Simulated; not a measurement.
## RbScS2: single-point calculation

- system: RbScS2 (R-3m, 4 atoms in the cell)
- method: DFT r2SCAN, scalar-relativistic, plane waves, PAW, no spin polarisation

Figures and captions count atoms from 1; the log counts them from 0 in places.

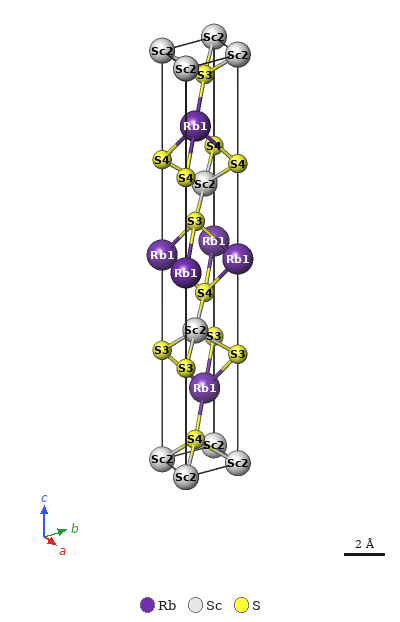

Figure 1. The input geometry (ball-and-stick view of the cell 3 times as large as that of the calculation, set on its symmetry axes, seen slightly off an axis; atoms are numbered from 1 in the order of the input). An atom can appear more than once, as a periodic image.

## Input
```yaml
crystal:
  lattice:
    - [1.96852714, 1.1365296742, 7.1465047038]
    - [-1.96852714, 1.1365296742, 7.1465047038]
    - [0.0, -2.2730593483, 7.1465047038]
  atoms:
    - { symbol: Rb, position: [0.5, 0.5, 0.5] }
    - { symbol: Sc, position: [0.0, 0.0, 0.0] }
    - { symbol: S, position: [0.2667, 0.2667, 0.2667] }
    - { symbol: S, position: [0.7333, 0.7333, 0.7333] }
basis:
  ecutwfc: 500
  ecutrho_ratio: 4
kpoints:
  mp_grid: { grid: [10, 10, 10] }
hamiltonian:
  xc: r2scan
scf:
  occupations: { method: gaussian, width: 0.05 }
output:
  forces: true
  stress: true
  eigenvalues: true
```

Command:
```bash
dft run input.yaml --threads 4 --pin off --max-ram 9216MiB --backend cpu --events-out ev --progress --plain --runs-dir out
```

## The program's output
```
basis.fft_grid_basis auto: the FFT boxes are laid along the combinations [[1, 0, -1], [0, 1, -1], [0, 0, 1]] of the cell's own vectors, 3.937, 3.937 and 7.499 Å long. The dense box has 30×30×60 points. Along the cell's own vectors, as sized, it would have 60×60×60, 4.00 times as many. Of the 12 symmetry operations that the crystal satisfies within crystal.symmetry.tolerance (time reversal apart; of a slab, those that keep its plane) the dense box along the cell's own vectors carries 12, and the one as laid loses 8 of those. basis.fft_grid_basis: typed keeps the cell's own vectors: state it where this run's energies or levels are differenced outside the engine with another run's, or held beside a run that keeps those vectors.
Engine: dft, x86_64-unknown-linux-gnu
Pseudopotentials: kind: paw
Pseudopotential: Rb, paw, valence charge 9, recommended cutoff 500 eV (meta_gga), Rb.paw
Pseudopotential: Sc, paw, valence charge 11, recommended cutoff 500 eV (meta_gga), Sc.paw
Pseudopotential: S, paw, valence charge 6, recommended cutoff 500 eV (meta_gga), S.paw
Functional definition: r2SCAN
  parameter k0 = 0.174
  parameter k1 = 0.065
  parameter a1 = 4.9479
  exchange = r2scan_x(k0 = k0, k1 = k1, a1 = a1)
  correlation = r2scan_c
Crystal: 4 atoms, lattice volume = 95.933 Å³
Basis set: ecut = 500 eV, 2439 PW (Γ), FFT grids on a1−a3, a2−a3, a3, exchange–correlation on 120×120×240 points (64 copies of the dense FFT grid, shifted against one another)
Bands: 20, of which v1, the nominal top of the filled ones, is band 16 counted from 1 (15 counted from 0)
Symmetry: 12 space group operations
Space group: R-3m (ITA 166), of the structure as read, at distance tolerance 4.6e-5 Å
k-points: 116 of 1000
Non-local potential: Rb, projectors of the file, l = 0: 3, l = 1: 2, l = 2: 2
Non-local potential: Sc, projectors of the file, l = 0: 3, l = 1: 2, l = 2: 3, l = 3: 1
Non-local potential: S, projectors of the file, l = 0: 2, l = 1: 2, l = 2: 2
PAW form: soft (Blöchl's): semilocal exchange-correlation on the pseudo side does not see the compensation charge
PAW frozen core: Rb, regenerated for the run's functional (the file was generated under x = pbe(κ = 0.804, μ = 0.2195149727645171), c = pbe(β = 0.06672455060314922))
PAW frozen core: Sc, regenerated for the run's functional (the file was generated under x = pbe(κ = 0.804, μ = 0.2195149727645171), c = pbe(β = 0.06672455060314922))
PAW frozen core: S, regenerated for the run's functional (the file was generated under x = pbe(κ = 0.804, μ = 0.2195149727645171), c = pbe(β = 0.06672455060314922))
PAW one-centre angular grid: Rb, 302 points (default); XC on 160 Gauss nodes
PAW one-centre angular grid: Sc, 590 points (default); XC on 160 Gauss nodes
PAW one-centre angular grid: S, 302 points (default); XC on 160 Gauss nodes
Initial density: superposition of atomic densities (neutral atoms: chi_scale 0, normalization atom), corrected by the library's trained network
Initial wavefunctions: pseudopotential atomic-orbital guess
Functional: x = r2scan, c = r2scan; τ floored in thin density (d = 2e-4 eV/Å³)
SCF iter   1: F=—  HF=-7237.963091 eV  |F-HF|=—  |Δ(HF+E_count)|=         —  Δρ=8.07e-3  dr2=9.02e-2  dr2_τ=1.77e-2  ethr=1.77e-3  ⟨swp⟩=6.1  Hψ=12613  notcnv=0
preconditioner: auto → Resta (q_TF=auto, 2.272 Å⁻¹)  ε∞=4.5  [insulator: Δε(μ)=2.278 eV  Ē_g=9.484 eV  σ=0.050 eV  W_gap=1.00  n_scr=22 (ndim 8)  ℏωp=17.8 eV  f_vac=0.013  D(μ)=0.00/eV (n_scr^D=0)  ε∞_Penn≈4.5]
SCF iter   2: F=—  HF=-7238.002052 eV  |F-HF|=—  |Δ(HF+E_count)|=   3.90e-2  Δρ=2.74e-3  dr2=4.40e-3  dr2_τ=1.06e-3  ethr=2.82e-4  ⟨swp⟩=3.7  Hψ=5902  notcnv=0
SCF iter   3: F=—  HF=-7238.002436 eV  |F-HF|=—  |Δ(HF+E_count)|=   3.84e-4  Δρ=1.28e-3  dr2=7.99e-4  dr2_τ=7.18e-5  ethr=1.38e-5  ⟨swp⟩=2.6  Hψ=3732  notcnv=0
SCF iter   4: F=—  HF=-7238.002652 eV  |F-HF|=—  |Δ(HF+E_count)|=   2.16e-4  Δρ=1.21e-4  dr2=1.47e-5  dr2_τ=1.11e-6  ethr=2.50e-6  ⟨swp⟩=2.0  Hψ=4060  notcnv=0
SCF iter   5: F=—  HF=-7238.002658 eV  |F-HF|=—  |Δ(HF+E_count)|=   6.16e-6  Δρ=2.22e-5  dr2=7.23e-7  dr2_τ=6.87e-8  ethr=4.58e-8  ⟨swp⟩=2.6  Hψ=3633  notcnv=0
SCF iter   6: F=-7238.002658 eV  HF=-7238.002658 eV  |F-HF|=9.50e-9  |Δ(HF+E_count)|=   4.21e-9  Δρ=3.93e-6  dr2=1.36e-8  dr2_τ=1.03e-9  ethr=3.13e-10  ⟨swp⟩=7.0  Hψ=11940  notcnv=0
SCF 1 converged in 6 iterations: F = -7238.002658 eV  dr2 = 1.36e-8
  greatest PAW one-centre occupation: 0.998 electrons in one spin orbital (limit 2), on the Sc atom at site 1 (counted from 0), in its partial waves of l = 0
SCF converged after 6 iterations
Free energy (F): -7238.002658 eV
Harris-Foulkes:  -7238.002658 eV  (|F-HF|=9.50e-9)
Internal energy: -7238.002658 eV  (E = F + TS)
E sigma→0 (E₀):  -7238.002658 eV
Fermi energy:    6.962113 eV
--- Per-component energies (eV) ---
  E_band       = -263.408815
  E_kinetic    = 669.620802
  E_local      = -1685.469858  (includes V_loc(G=0)·N_el)
  E_nonlocal   = 306.926184
  E_hartree    = 536.153017
  E_xc         = -412.077253
  E_vxc        = -486.080641  (∫ρ·V_xc dr)
  E_paw        = -4816.422283  (= ΣΔE_a)
  E_vpaw       = -166.891867  (= ΣTr[D̂ρ^β])
  E_aug_tail   = 0.000006  (compensation charges beyond the density's cutoff)
  E_vtau       = 26.180905  (kinetic-family band-sum trace: ∫τ·v_τ [+ j·A + Jᵃ·Aᵃ] dr)
  E_ewald      = -1836.128320
  E_core_change = -0.604953  (= ΣΔE_core)
  E_smearing   = -0.000000  (= −TS)
  E_closure    = -0.000000  (closes the sum)
  Σ components = -7238.002658   (vs F -7238.002658, Δ=0.00e0)
--- Forces (eV/Å), atoms counted from 1 ---
  atom   1  Rb     0.00000000     0.00000000     0.00000000
  atom   2  Sc    -0.00000000     0.00000000     0.00000000
  atom   3  S      0.00000000     0.00000000     1.06729571
  atom   4  S      0.00000000    -0.00000000    -1.06729571
  max |Σ_I F_I| component: 5.78e-19 eV/Å
--- Stress (GPa, compression-positive) ---
       -1.941553       0.000000       0.000000
        0.000000      -1.941553       0.000000
        0.000000       0.000000       2.926397
  P = ⅓ Tr σ = -0.3189 GPa (-3.189 kbar)
--- Band table (eV; the first three rows and the last of 116) ---
  k-point 0: bands = ["-45.3251", "-22.9350", "-22.8641", "-22.8641", "-20.4175", "-6.1812", "-5.9543", "-3.7448", "-3.7448", "-3.2810", "2.8791", "4.2934", "4.2934", "5.8990", "5.9033", "5.9033", "8.7060", "8.7060", "9.0072", "10.3282"]
  k-point 1: bands = ["-45.3248", "-22.9340", "-22.8694", "-22.8653", "-20.4103", "-6.1490", "-5.9030", "-3.8010", "-3.7626", "-3.3302", "3.0019", "4.2070", "4.3151", "5.4439", "5.7620", "5.8343", "8.7135", "8.8635", "9.1235", "10.2676"]
  k-point 2: bands = ["-45.3239", "-22.9312", "-22.8831", "-22.8683", "-20.3913", "-6.0424", "-5.7951", "-3.9283", "-3.8086", "-3.4530", "3.2685", "3.9700", "4.3723", "4.6169", "5.4516", "5.6590", "8.6208", "9.1774", "9.3900", "10.1888"]
  k-point 115: bands = ["-45.3251", "-22.9352", "-22.8641", "-22.8641", "-20.4171", "-6.5378", "-5.3931", "-3.7451", "-3.7451", "-3.5654", "3.4964", "4.3728", "4.3728", "4.9552", "5.7348", "5.7348", "8.7361", "8.7361", "9.1064", "10.6489"]
```

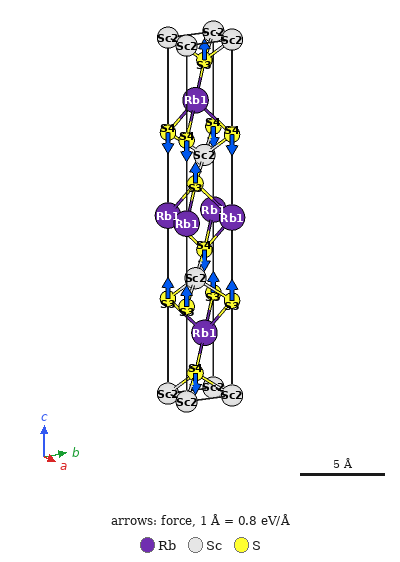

Figure 2. Forces on the atoms as blue arrows (ball-and-stick view of the cell 3 times as large as that of the calculation, set on its symmetry axes, seen slightly off an axis; atoms are numbered from 1 in the order of the input). The largest act on S3, S4 (1.07 eV/Å). The geometry is not a stationary point of this energy.

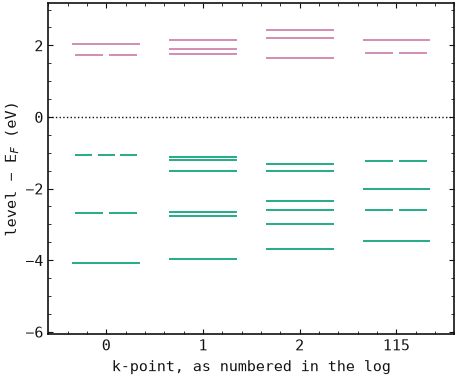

Figure 3. Kohn–Sham levels near the Fermi level (dotted) at the few k-points that the log prints; levels within 0.02 eV of each other stand side by side. Among these points the highest filled and lowest empty levels are 2.72 eV apart; the gap on the full mesh, 2.12 eV, has an edge at a point that isn't printed.

## Results in brief

| quantity | value |
| --- | --- |
| outcome | converged |
| space group (tolerance 0.01 Å) | R-3m (166) |
| electrons treated | 32 |
| free energy | −7238.0027 eV |
| Fermi energy | 6.962 eV |
| gap on the k-point mesh | 2.12 eV |
| pressure | −0.32 GPa |
| largest force (length of the vector) | 1.067 eV/Å |
| hardware | 4 threads of Intel Xeon (Granite Rapids), 12 GiB of memory available, shared host |
| wall time | 4.3 s (CPU time 15 s) |
| peak memory | 0.82 GiB |
